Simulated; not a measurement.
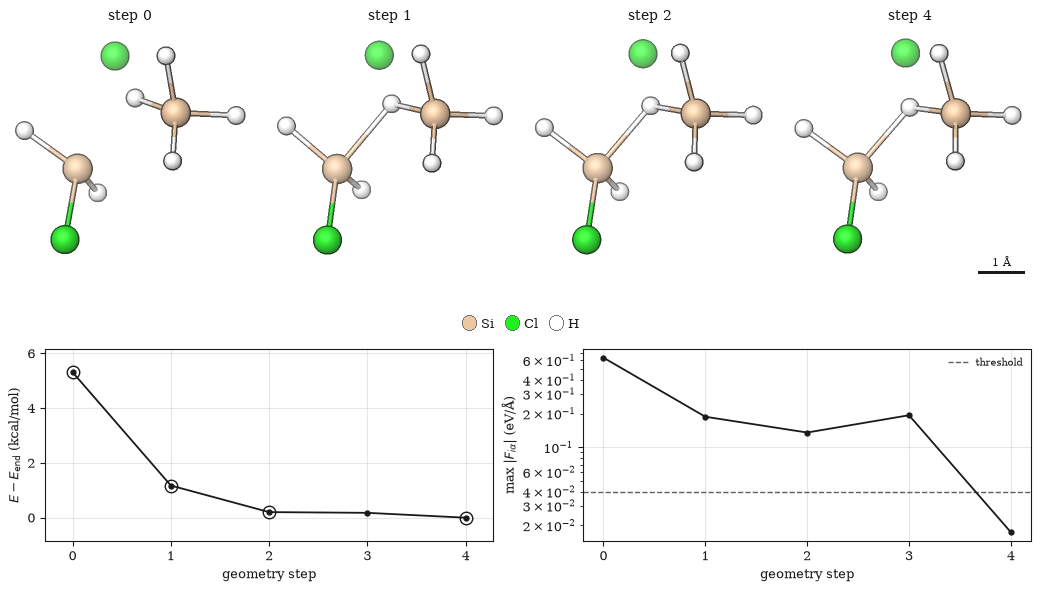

Frames of a constrained relaxation of Si2H6Cl2, marked on the history of the run. A ball-and-stick model, seen from a free direction.

The reaction that was planned forms Si1–Si7, Cl2–H6 and breaks Si1–Cl2, H6–Si7 (atoms numbered from 1 in input order).

Method: RKS PBE0-D4/def2-SVP. Settings: held fixed: the distance between atoms 1 (Si) and 7 (Si), the distance between atoms 2 (Cl) and 6 (H), the distance between atoms 1 (Si) and 2 (Cl), the distance between atoms 6 (H) and 7 (Si), counting from 1; force threshold 0.04 eV/Å; at most 150 steps.

Describe the path.

Answer. The atom that moves furthest after the best rigid fit is a Cl atom (0.32 Å). By element the largest moves are Cl 0.32 Å, H 0.25 Å, Si 0.03 Å. Some distances before and after: H–Si 2.016 → 1.760 Å, Cl–Si 3.404 → 3.188 Å, Cl–Si 2.020 → 2.070 Å, H–Si 1.446 → 1.476 Å. Bond angles that change, for instance: H–Si–H 106.8° → 111.7°, H–Si–H 99.1° → 94.2°, H–Si–H 132.8° → 128.0°. After 4 geometry steps the energy has fallen by 5.31 kcal/mol. Largest force component left free by the constraints: 0.63 eV/Å at the start, 0.017 eV/Å at the end. Cost: 14 s on 4 threads of Arm Neoverse N1, with other jobs on the host. From step 0 to 1: H atoms move most (0.15 Å), energy −4.14 kcal/mol. From step 1 to 2: a Cl atom moves most (0.11 Å), energy −0.97 kcal/mol. From step 2 to 4: a Cl atom moves most (0.08 Å), energy −0.20 kcal/mol.

```
step  E − E(0), kcal/mol  largest force component, eV/Å
   0                0.00                         0.6337
   1               -4.14                         0.1878
   2               -5.11                         0.1356
   3               -5.14                         0.1936
   4               -5.31                         0.0174
```
